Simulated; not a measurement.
# H₂ on a two-dimensional sheet of GaN of the honeycomb type: a line through a two-coordinate scan, part 2 of 2

Aim: follow the energy of H₂ on a two-dimensional sheet of GaN of the honeycomb type (8 atoms of substrate and one adsorbate in a 2 × 2 cell) along one coordinate, height of the H2 axis above the plane of Ga1, with the other held at distance H9-H10 = 1.849 Å.

DFT PBE+D3(BJ), scalar-relativistic, plane waves, PAW. The steps go on from the part before.

**7. Point (1.849 Å, 1.73 Å)**

input.yaml reads:

```yaml
crystal:
  lattice:
    - [6.4131457415, -1.0e-10, 0.0]
    - [-3.2065728707, 5.5539471303, 0.0]
    - [0.0, 0.0, 18.0]
  atoms:
    - { symbol: Ga, position: [0.1666666667, 0.3333333333, 0.2222222222] }
    - { symbol: Ga, position: [0.1666666667, 0.8333333333, 0.2222222222] }
    - { symbol: Ga, position: [0.6666666667, 0.3333333333, 0.2222222222] }
    - { symbol: Ga, position: [0.6666666667, 0.8333333333, 0.2222222222] }
    - { symbol: "N", position: [0.3333333333, 0.1666666667, 0.2222222222] }
    - { symbol: "N", position: [0.3333333333, 0.6666666667, 0.2222222222] }
    - { symbol: "N", position: [0.8333333333, 0.1666666667, 0.2222222222] }
    - { symbol: "N", position: [0.8333333333, 0.6666666667, 0.2222222222] }
    - { symbol: H, position: [0.8941569851, 0.8941570614, 0.3183333333] }
    - { symbol: H, position: [0.6058430149, 0.6058429386, 0.3183333333] }
basis:
  ecutwfc: 420
kpoints:
  mp_grid: { grid: [6, 6, 1] }
hamiltonian:
  xc: pbe
  pseudopotentials: { kind: paw, paw: { folder: soft_1 } }
  dispersion: d3bj
scf:
  occupations: { method: gaussian, width: 0.05 }
output:
  forces: true
  eigenvalues: true
  write_density: true
  write_potential: true
  elf: true
  volumetric_format: npy
efield:
  axis: 3
  dipole_correction: true
  ramp_width: 0.04
```

Launch:

```
$ dft run input.yaml --threads 1 --pin off --max-ram 3072MiB --backend cpu --events-out ev --progress --plain --runs-dir out
```

Standard output:

```text
Warning: RAYON_NUM_THREADS=1 ignored (pool sized by the plan → 1); use --threads N
Engine: dft, x86_64-unknown-linux-gnu
Pseudopotentials: kind: paw
Pseudopotential: Ga, paw, valence charge 13, recommended cutoff 420 eV (normal), <dir>
Pseudopotential: N, paw, valence charge 5, recommended cutoff 420 eV (normal), <dir>
Pseudopotential: H, paw, valence charge 1, recommended cutoff 420 eV (normal), <dir>
Functional definition: PBE
  parameter kappa = 0.804
  parameter beta = 0.06672455060314922
  exchange = pbe_x(kappa = kappa, mu = beta*pi^2/3)
  correlation = pbe_c(beta = beta)
Crystal: 10 atoms, lattice volume = 641.129 Å³
Basis set: ecut = 420 eV, 12553 PW (Γ), exchange–correlation on 90×90×250 points (8 copies of the dense FFT grid, shifted against one another)
Bands: 47, of which v1, the nominal top of the filled ones, is band 37 counted from 1 (36 counted from 0)
Symmetry: 2 space group operations
Space group: Cm (ITA 8), of the structure as read, at distance tolerance 8.6e-5 Å
k-points: 13 of 36 (time reversal used)
Non-local potential: Ga, projectors of the file, l = 0: 2, l = 1: 2, l = 2: 3, l = 3: 1
Non-local potential: N, projectors of the file, l = 0: 2, l = 1: 2, l = 2: 1
Non-local potential: H, projectors of the file, l = 0: 2, l = 1: 1
PAW form: soft (Blöchl's): semilocal exchange-correlation on the pseudo side does not see the compensation charge
PAW one-centre angular grid: Ga, 590 points (default); XC on 64 Gauss nodes
PAW one-centre angular grid: N, 110 points (default); XC on 64 Gauss nodes
PAW one-centre angular grid: H, 110 points (default); XC on 64 Gauss nodes
Initial density: superposition of atomic densities (neutral atoms: chi_scale 0, normalization atom)
Initial wavefunctions: pseudopotential atomic-orbital guess
Functional: x = pbe(κ = 0.804, μ = 0.2195149727645171), c = pbe(β = 0.06672455060314922)
SCF iter   1: F=—  HF=-16708.135661 eV  |F-HF|=—  |Δ(HF+E_count)|=         —  Δρ=7.14e-2  dr2=4.24e1  ethr=3.10e-3  p=-0.000 e·Å  D=-1.70e-6 V/Å  ΔV_dip=0.00 eV  dr2_dipole=8.08e-3  V_vac-E_F(+/−)=7.32/7.32 eV  ⟨swp⟩=7.0  Hψ=2713  notcnv=0  defer=5
efield: sawtooth ramp at fractional position 0.7503 (placed from the atoms, in the widest stretch of the axis that holds none; the zero of the levels goes with the place), width 0.0400; the density the first Hamiltonian is built on has a dipole p = -0.000 e·Å; the dipole correction subtracts the counter field D = -1.70e-6 V/Å, which shifts the + side's vacuum level by +0.00 eV against the − side's; the planar-averaged density in the ramp window peaks in size at 3.6e-6 e/Å³
preconditioner: auto → Resta (q_TF=auto, 1.904 Å⁻¹)  ε∞=1.7  [insulator: Δε(μ)=1.821 eV  Ē_g=15.013 eV  σ=0.050 eV  W_gap=1.00  n_scr=64 (ndim 8)  ℏωp=12.6 eV  f_vac=0.718  D(μ)=0.00/eV (n_scr^D=0)  ε∞_Penn≈1.7  vacuum switching on, ρ_ref=1.6e-2 e/Å³]
SCF iter   2: F=—  HF=-16699.497505 eV  |F-HF|=—  |Δ(HF+E_count)|=    8.64e0  Δρ=5.15e-2  dr2=1.79e1  ethr=3.10e-3  p=0.064 e·Å  D=1.80e-2 V/Å  ΔV_dip=-0.32 eV  dr2_dipole=5.79e-1  V_vac-E_F(+/−)=4.58/4.90 eV  ⟨swp⟩=4.3  Hψ=1679  notcnv=0  defer=31
preconditioner: auto → LDOS  [insulator: Δε(μ)=0.048 eV  Ē_g=14.672 eV  σ=0.050 eV  W_gap=0.50  n_scr=64 (ndim 8)  ℏωp=12.6 eV  f_vac=0.738  D(μ)=4.83/eV (n_scr^D=12)  ε∞_Penn≈1.7  β→1.0]
SCF iter   3: F=—  HF=-16696.821020 eV  |F-HF|=—  |Δ(HF+E_count)|=    2.68e0  Δρ=8.16e-3  dr2=3.65e-1  ethr=3.10e-3  p=-0.069 e·Å  D=-1.96e-2 V/Å  ΔV_dip=0.35 eV  dr2_dipole=1.97e-4  V_vac-E_F(+/−)=5.58/5.23 eV  ⟨swp⟩=3.2  Hψ=1368  notcnv=0  defer=37
SCF iter   4: F=—  HF=-16696.824800 eV  |F-HF|=—  |Δ(HF+E_count)|=   3.78e-3  Δρ=4.34e-3  dr2=1.38e-1  ethr=4.93e-4  p=-0.092 e·Å  D=-2.59e-2 V/Å  ΔV_dip=0.47 eV  dr2_dipole=1.57e-3  V_vac-E_F(+/−)=5.21/4.75 eV  ⟨swp⟩=4.2  Hψ=1287  notcnv=0  defer=35
SCF iter   5: F=—  HF=-16696.805408 eV  |F-HF|=—  |Δ(HF+E_count)|=   1.94e-2  Δρ=2.41e-3  dr2=4.68e-2  ethr=1.86e-4  p=-0.110 e·Å  D=-3.10e-2 V/Å  ΔV_dip=0.56 eV  dr2_dipole=4.02e-4  V_vac-E_F(+/−)=5.14/4.58 eV  ⟨swp⟩=3.1  Hψ=1250  notcnv=0  defer=35
SCF iter   6: F=—  HF=-16696.797155 eV  |F-HF|=—  |Δ(HF+E_count)|=   8.25e-3  Δρ=8.10e-4  dr2=6.63e-3  ethr=6.33e-5  p=-0.113 e·Å  D=-3.19e-2 V/Å  ΔV_dip=0.57 eV  dr2_dipole=2.73e-4  V_vac-E_F(+/−)=5.13/4.56 eV  ⟨swp⟩=2.5  Hψ=836  notcnv=0  defer=35
SCF iter   7: F=—  HF=-16696.796893 eV  |F-HF|=—  |Δ(HF+E_count)|=   2.62e-4  Δρ=4.46e-4  dr2=2.11e-3  ethr=8.96e-6  p=-0.114 e·Å  D=-3.21e-2 V/Å  ΔV_dip=0.58 eV  dr2_dipole=1.41e-4  V_vac-E_F(+/−)=5.13/4.56 eV  ⟨swp⟩=3.5  Hψ=1106  notcnv=0  defer=35
SCF iter   8: F=—  HF=-16696.796548 eV  |F-HF|=—  |Δ(HF+E_count)|=   3.44e-4  Δρ=1.77e-4  dr2=2.78e-4  ethr=2.85e-6  p=-0.118 e·Å  D=-3.32e-2 V/Å  ΔV_dip=0.60 eV  dr2_dipole=1.47e-5  V_vac-E_F(+/−)=5.14/4.54 eV  ⟨swp⟩=2.0  Hψ=1068  notcnv=0  defer=35
SCF iter   9: F=—  HF=-16696.796548 eV  |F-HF|=—  |Δ(HF+E_count)|=   4.58e-7  Δρ=8.09e-5  dr2=5.40e-5  ethr=3.76e-7  p=-0.119 e·Å  D=-3.36e-2 V/Å  ΔV_dip=0.60 eV  dr2_dipole=1.33e-6  V_vac-E_F(+/−)=5.13/4.53 eV  ⟨swp⟩=2.2  Hψ=956  notcnv=0  defer=35
SCF iter  10: F=—  HF=-16696.796455 eV  |F-HF|=—  |Δ(HF+E_count)|=   9.28e-5  Δρ=2.16e-5  dr2=2.72e-6  ethr=7.30e-8  p=-0.119 e·Å  D=-3.36e-2 V/Å  ΔV_dip=0.61 eV  dr2_dipole=1.30e-7  V_vac-E_F(+/−)=5.13/4.53 eV  ⟨swp⟩=2.1  Hψ=1038  notcnv=0  defer=35
SCF iter  11: F=—  HF=-16696.796458 eV  |F-HF|=—  |Δ(HF+E_count)|=   3.32e-6  Δρ=8.66e-6  dr2=3.36e-7  ethr=3.68e-9  p=-0.119 e·Å  D=-3.37e-2 V/Å  ΔV_dip=0.61 eV  dr2_dipole=6.11e-10  V_vac-E_F(+/−)=5.13/4.53 eV  ⟨swp⟩=2.0  Hψ=1053  notcnv=0  defer=35
SCF iter  12: F=-16696.796459 eV  HF=-16696.796459 eV  |F-HF|=1.67e-7  |Δ(HF+E_count)|=   6.95e-7  Δρ=4.29e-6  dr2=9.33e-8  ethr=1.35e-10  p=-0.119 e·Å  D=-3.37e-2 V/Å  ΔV_dip=0.61 eV  dr2_dipole=7.53e-11  V_vac-E_F(+/−)=5.13/4.53 eV  ⟨swp⟩=22.1  Hψ=5735  notcnv=0
SCF 1 converged in 12 iterations: F = -16696.796459 eV  dr2 = 9.33e-8
WARN: The output density's exchange-correlation potential varies sharply where the density is thin. Do not read a vacuum level from v_tot or v_xc, or from such a field of the output density. On a cell that repeats whose density bears no net charge and no dipole along the vacuum's axis use v_es (v_loc + v_h of the components); under efield.dipole_correction with no amplitude use v_es + v_field, which holds any external_charges[].barrier, or the levels of the report's work_function block, which leave it out; under a non-zero efield.amplitude the vacuum is tilted and has no level; on a cell that repeats and bears such a dipole with no correction it is tilted too, and efield.dipole_correction with no amplitude gives each side of its ramp a level where efield: is served; in a cell that repeats whose density bears a net charge (total_charge, or a fill off its count) it is curved and has none; of a slab under crystal.periodic whose density bears no net charge use v_es, which has a level on each side, short of where the two are joined; of another it falls or rises all the way out and has none; of a slab beside external_charges read slab_vacuum_level instead, which it has where they leave it neutral. The grid or the basis barely resolves most such structure, and the values can differ between equally converged runs; as a rule a tighter scf.convergence.dr2_threshold does not remove it. Where the density itself ripples (under the LDA too) a higher basis.ecutwfc lessens it. The files hold the spikes' plane waves up to the density's cutoff. Files: v_tot_of_output_density and the like, and their columns of v_z.tsv (output.write_potential); v_xc_of_output_density and the like, and their columns of v_comp_z.tsv (output.write_potential_components). Measured: with its Gaussian average of σ = 0.25 Å subtracted twice, the exchange-correlation potential is over 0.1 eV at 20 of the grid points where the equally averaged density (valence and model cores) is under 1e-3 e/Å³, and 0.170 eV at the most among them, at an averaged density of 1.1e-7 e/Å³. The input density's (outcome.potential() and, of a run that writes arrays, v_tot and v_xc) is over 0.1 eV, so measured, at 344 points of its own thin density, 0.136 eV at the most. See output.write_potential in the manual, Limitations
SCF converged after 12 iterations
Free energy (F): -16696.796459 eV
Harris-Foulkes:  -16696.796459 eV  (|F-HF|=1.67e-7)
Internal energy: -16696.796447 eV  (E = F + TS)
E sigma→0 (E₀):  -16696.796453 eV
Entropy (-TS):   -0.000012 eV (-0.001 meV/atom)
Fermi energy:    -2.611438 eV
Dipole field:    D = -0.033651 V/Å  (p = -0.119229 e·Å, saw-weighted, corrected)
Work function:   Φ+ = 5.1321 eV   Φ− = 4.5265 eV
Levels:          The Fermi level and band energies are counted from a zero that moves with the ramp; work functions are not
--- Per-component energies (eV) ---
  E_band       = -960.331590
  E_kinetic    = 976.056444
  E_local      = -39744.302268  (includes V_loc(G=0)·N_el)
  E_nonlocal   = -221.509220
  E_hartree    = 20149.597554
  E_xc         = -499.960096
  E_vxc        = -536.550168  (∫ρ·V_xc dr)
  E_paw        = -8491.139170  (= ΣΔE_a)
  E_vpaw       = -1731.167932  (= ΣTr[D̂ρ^β])
  E_aug_tail   = 0.001248  (compensation charges beyond the density's cutoff)
  E_efield     = 0.002006  (sawtooth field / dipole correction)
  E_vefield    = -2.033564  (∫n·V_field dr)
  E_ewald      = 11135.333483
  E_disp       = -0.876428  (pairwise vdW)
  E_smearing   = -0.000012  (= −TS)
  E_closure    = 0.000000  (closes the sum)
  Σ components = -16696.796459   (vs F -16696.796459, Δ=0.00e0)
--- Forces (eV/Å), atoms counted from 1 ---
  atom   1  Ga    -0.02981708     0.01721490     0.13090396
  atom   2  Ga     0.02970576    -0.07813965    -0.15228895
  atom   3  Ga     0.08252381     0.01334388    -0.15228895
  atom   4  Ga    -0.11993531     0.06924469     0.48932714
  atom   5  N      0.06679789    -0.03856578     0.02882764
  atom   6  N     -0.07860312    -0.05735637    -0.13041512
  atom   7  N      0.01037052     0.09675048    -0.13041512
  atom   8  N      0.88830200    -0.51286140    -1.36109449
  atom   9  H     -1.32856709    -1.32045482     0.63867462
  atom  10  H      0.47926387     1.81080026     0.63867462
  max |Σ_I F_I| component: 9.47e-5 eV/Å
--- Band table (eV; the first three rows and the last of 13) ---
  k-point 0: bands = ["-18.8319", "-18.2045", "-18.1858", "-18.1833", "-16.9171", "-16.9136", "-16.8305", "-16.8258", "-16.7909", "-16.7790", "-16.7755", "-16.7545", "-16.6951", "-16.6804", "-16.6758", "-16.6226", "-16.6036", "-16.6034", "-16.5873", "-16.5840", "-15.9824", "-14.8278", "-14.8155", "-14.8149", "-9.8041", "-9.7315", "-9.6119", "-7.0843", "-5.6665", "-5.6297", "-5.6267", "-4.7153", "-3.9512", "-3.9113", "-3.8313", "-3.8155", "-3.1612", "-2.5006", "-0.6948", "1.1782", "1.2906", "1.5455", "1.5826", "1.6453", "1.7011", "2.2794", "2.5328"]
  k-point 1: bands = ["-18.7784", "-18.2222", "-18.1884", "-18.1774", "-16.9191", "-16.8958", "-16.8441", "-16.8394", "-16.7862", "-16.7749", "-16.7704", "-16.7700", "-16.6978", "-16.6842", "-16.6788", "-16.6352", "-16.6087", "-16.6044", "-16.5999", "-16.5915", "-15.9467", "-14.9814", "-14.8207", "-14.8090", "-9.6500", "-9.5232", "-9.3124", "-7.0174", "-5.9858", "-5.9162", "-5.5253", "-4.8736", "-4.4342", "-4.0477", "-3.9617", "-3.9281", "-3.0557", "-2.3539", "-0.3264", "1.2895", "1.3948", "1.5587", "1.7704", "1.9101", "1.9623", "2.3648", "2.6951"]
  k-point 2: bands = ["-18.6366", "-18.3085", "-18.1768", "-18.1641", "-16.9208", "-16.8787", "-16.8720", "-16.8379", "-16.8058", "-16.7771", "-16.7636", "-16.7548", "-16.7058", "-16.7004", "-16.6835", "-16.6791", "-16.6213", "-16.6179", "-16.6063", "-16.5997", "-15.8336", "-15.3172", "-14.8162", "-14.7996", "-9.2935", "-9.1315", "-8.3965", "-6.9446", "-6.6405", "-6.4457", "-5.6949", "-5.2430", "-5.1060", "-4.3446", "-4.2025", "-3.9697", "-2.9117", "-2.1668", "0.3579", "1.3840", "1.5069", "1.6114", "2.1556", "2.3443", "2.5112", "2.7231", "3.1600"]
  k-point 12: bands = ["-18.4679", "-18.4474", "-18.1703", "-18.1589", "-16.9168", "-16.8943", "-16.8889", "-16.8250", "-16.7863", "-16.7730", "-16.7534", "-16.7386", "-16.7360", "-16.7252", "-16.7100", "-16.6787", "-16.6313", "-16.6232", "-16.6072", "-16.6004", "-15.6505", "-15.5995", "-14.8112", "-14.8016", "-8.9356", "-8.9093", "-7.6040", "-7.0545", "-7.0274", "-6.9462", "-6.2589", "-5.2051", "-4.8787", "-4.7920", "-4.3159", "-4.1191", "-2.7282", "-1.9951", "0.6432", "1.0443", "1.6353", "1.8968", "1.9324", "2.5944", "2.9157", "3.0769", "3.2788"]
```

It took 26 s on 1 thread of Intel Xeon 6975P-C (Granite Rapids), shared host; peak memory 0.84 GiB.

Read from this run: gap on the mesh 0.23 eV (a mesh can miss band crossings, so it may be none); dipole along +c -0.119 e·Å per cell.

The maps below are laid out on this run's own conventional cell (a, b, c = 11.108, 6.413, 18.000 Å).

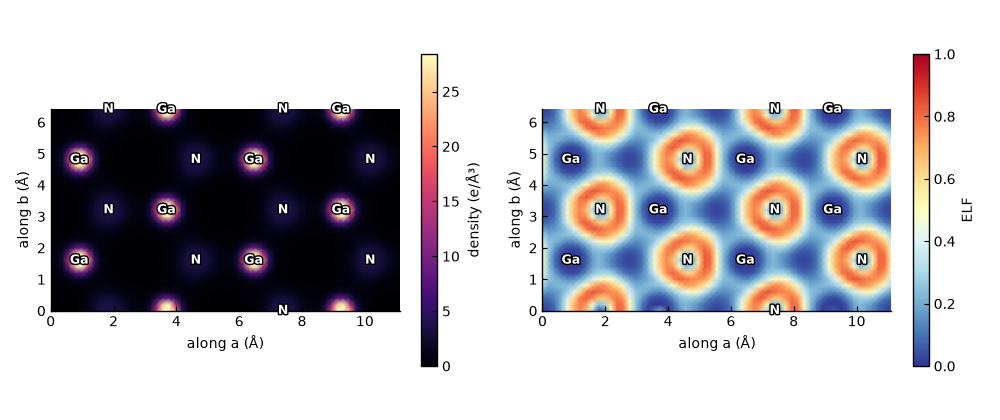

Density (left) and ELF (right) in a lattice plane of the grid's cell (edges 11.11 and 6.41 Å, at 0.778 of the third edge), which holds Ga and N. Only atoms in the plane are labelled; the density scale stops at 28.42 e/Å³. Both are smooth fields of the valence electrons: close to the nuclei they are not physical.

The highest ELF values outside the cores: 1.00 at H; 0.85 beside N, off the lines to its neighbours, 0.6 Å from N; 0.84 on the N–Ga line, 0.7 Å from N.

**8. The same system, input altered**

Changes to input.yaml since step 7:

```diff
@@ -26,2 +26,3 @@
   occupations: { method: gaussian, width: 0.05 }
+  max_iter: 60
 output:
@@ -29,6 +30,2 @@
   eigenvalues: true
-  write_density: true
-  write_potential: true
-  elf: true
-  volumetric_format: npy
 efield:
@@ -37 +34,2 @@
   ramp_width: 0.04
+total_charge: -6
```

Launch:

```
$ dft run input.yaml --threads 1 --pin off --max-ram 3072MiB --backend cpu --events-out ev --progress --plain --runs-dir out
```

Standard output:

```text
Error: efield: with total_charge ≠ 0 without external_charges — the saw-weighted dipole of a charged cell depends on the ramp position (the isolated-slab reference a dipole correction restores does not exist for a charged slab), so the field energy is ill-defined under the jellium convention; neutralise the cell or drop the efield: block, which crystal.periodic lets a charged slab do
```

Run time: 0.02 s. Hardware: 1 thread of Intel Xeon 6975P-C (Granite Rapids), shared host; peak memory 0.044 GiB.

**9. Why it ended so**

The program refused the input before any cycle. It says: «efield: with total_charge ≠ 0 without external_charges — the saw-weighted dipole of a charged cell depends on the ramp position (the isolated-slab reference a dipole correction restores does not exist for a charged slab) ...»

The suspect setting: total_charge is -6. The typed charge changes the electron count, so this is no longer the system that was meant.

What to do: delete total_charge (the default then holds).

**10. What came out**

This closing draws on all 2 parts.

| height of the H2 axis above the plane of Ga1 (Å) | step | energy (eV) | slope (eV per Å) | band gap on the k-mesh (eV) | dipole moment (e·Å) |
| --- | --- | --- | --- | --- | --- |
| 0.45 | 3 | 4.0 | −5.24 | 0.00 | 0.018 |
| 0.77 | 4 | 2.3 | −4.54 | 0.00 | −0.017 |
| 1.09 | 5 | 1.2 | −2.62 | 0.00 | −0.074 |
| 1.41 | 6 | 0.5 | −1.82 | 0.00 | −0.117 |
| 1.73 | 7 | 0.0 | −1.28 | 0.23 | −0.119 |

Energies count from the lowest point of the line. Slopes come from the forces (and the stress, where the cell changes), not from differences of energies.

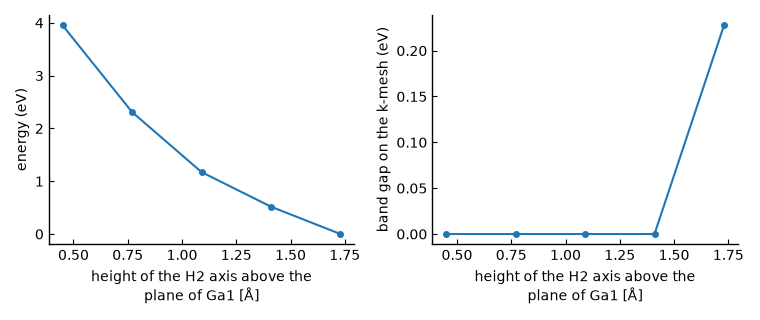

Energy and band gap on the k-mesh along the line.

```tsv
run	outcome
step 8, run with total_charge -6 (against step 7)	refused
```

Along this line the energy keeps falling to 1.73 Å, the edge of the range. The highest point computed, at 0.45 Å, lies 4.0 eV above the lowest. The gap on the mesh reads zero on part of the line; semilocal functionals close small gaps early. This is one cut through a surface in two coordinates; the map's lowest point lies off it. The gap on the mesh closes on part of the grid. The runs have no spin polarisation; an open-shell atom or a torn bond's fragment regains its moment more than about 2.3 Å from its partners, so points where that holds lie too high, by up to some tenths of an eV; an intact closed-shell molecule is not affected. Spin polarisation is off in the runs that give these values; a magnetic solution could lie lower.
